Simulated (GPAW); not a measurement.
# Eigenchannels: Ag chain with a Cl atom on top of one atom

The transmission of an Ag chain with a Cl atom on top of one atom is taken apart here into eigenchannels, independent ways through the junction (PBE in GPAW, DZP basis). They are numbered by size at each energy, so that one number can stand for different waves at different energies. The atoms stand where they were built, without relaxation. Both spins are treated alike.

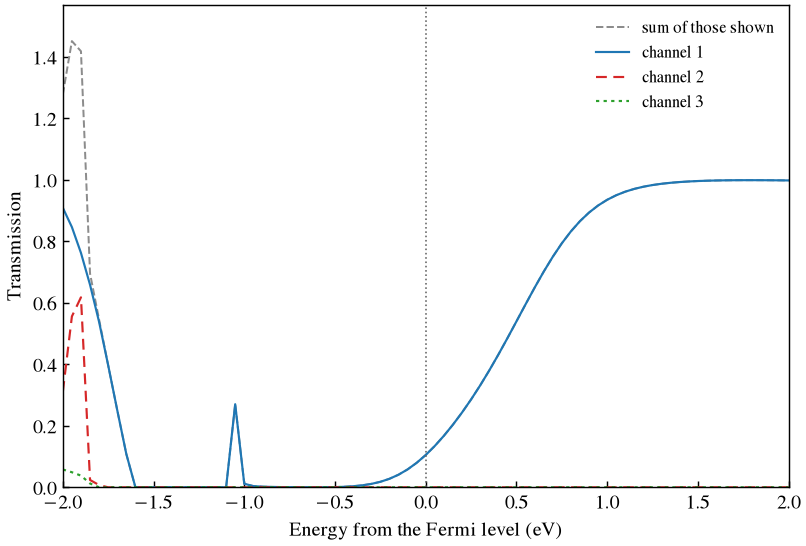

At the Fermi level channel 1, channel 2 and channel 3 pass 0.11, 0.00 and 0.00 of an electron wave for each spin; at low temperature practically all the current takes one of them. The leads are straight, evenly spaced chains, which a free chain of such atoms needn't be.

Unless a measurement is named, the values are calculated.

Measured cost: 89 s on 1 thread of Arm Neoverse V1, shared host (GPAW, transmission, PBE, LCAO, Ag13Cl, 14 atoms, k-mesh 1×1×3, basis dzp, transverse mesh 1×1).
